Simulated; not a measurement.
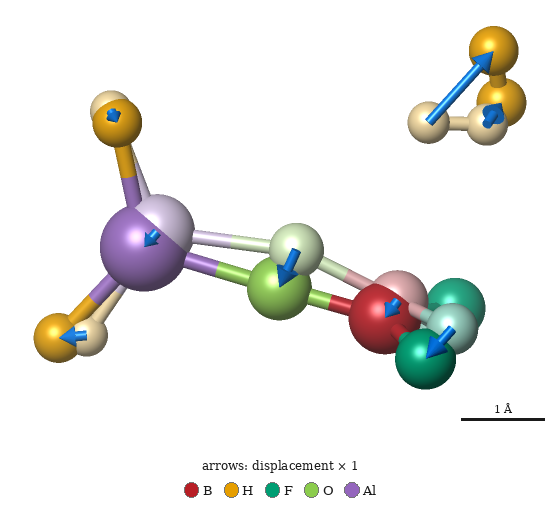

A relaxation of AlBH4OF2. The starting structure is drawn faded, the final one solid; blue arrows show the displacements, at their true length. The two geometries are superimposed by the best rigid fit.

A ball-and-stick model, seen face on.

The run was meant to prepare an end point of a later path (reaction) calculation, from a guessed geometry; whether the relaxed structure still is that end point isn't judged here.

Level of theory: RKS PBE0/def2-SVP.

The input:
```yaml
crystal:
  periodic: [false, false, false]
  atoms:
    - { symbol: B, position_ang: [-0.164096, -0.248991, -0.311272] }
    - { symbol: H, position_ang: [0.450412, -0.056492, 1.994337] }
    - { symbol: F, position_ang: [0.945395, 0.32705, -0.744013] }
    - { symbol: F, position_ang: [-1.1998, 0.539247, -0.056956] }
    - { symbol: O, position_ang: [-0.254706, -1.60628, -0.183658] }
    - { symbol: Al, position_ang: [-0.854251, -3.187821, -0.449653] }
    - { symbol: H, position_ang: [-0.388582, -4.289614, 0.578809] }
    - { symbol: H, position_ang: [-1.804854, -3.419545, -1.6914] }
    - { symbol: H, position_ang: [0.431783, -0.728153, 1.736505] }
basis:
  gaussian: { orbitals: def2-SVP }
hamiltonian:
  xc: pbe0
relax:
  f_tol: 0.03
  max_steps: 50
```

Command:
```bash
dft run input.yaml --threads 2 --pin off --max-ram 3072MiB --backend cpu --events-out ev --progress --plain --runs-dir out
```

Question: Which element moves most?

Answer: Hydrogen: up to 1.17 Å, against 0.51 Å for oxygen.

Question: What happened in the run?

Answer: The largest move after the best rigid fit is that of H9, 1.17 Å. By element the largest moves are H 1.17 Å, O 0.51 Å, F 0.50 Å, B 0.26 Å, Al 0.24 Å. Near-neighbour distances that change, for instance: H2–H9 0.720 → 0.761 Å, B1–O5 1.366 → 1.328 Å. Among the angles between lasting bonds that change: B1–O5–Al6 157.9° → 179.1°. After 26 accepted moves (34 points after the start) the energy has fallen by 17.9 kJ/mol. Largest force component: 1.6 eV/Å at the start, 0.015 eV/Å at the end. The line search rejected the trial steps at points 7, 9, 15, 17, 22, 23, 28, 33 of the run, counted from 0. The forces were under the threshold at step 18 (counted from 0), but the run went on from there. Cost: 77 s on 2 threads of Arm Neoverse V1, with other jobs on the host, peak memory 0.18 GiB.
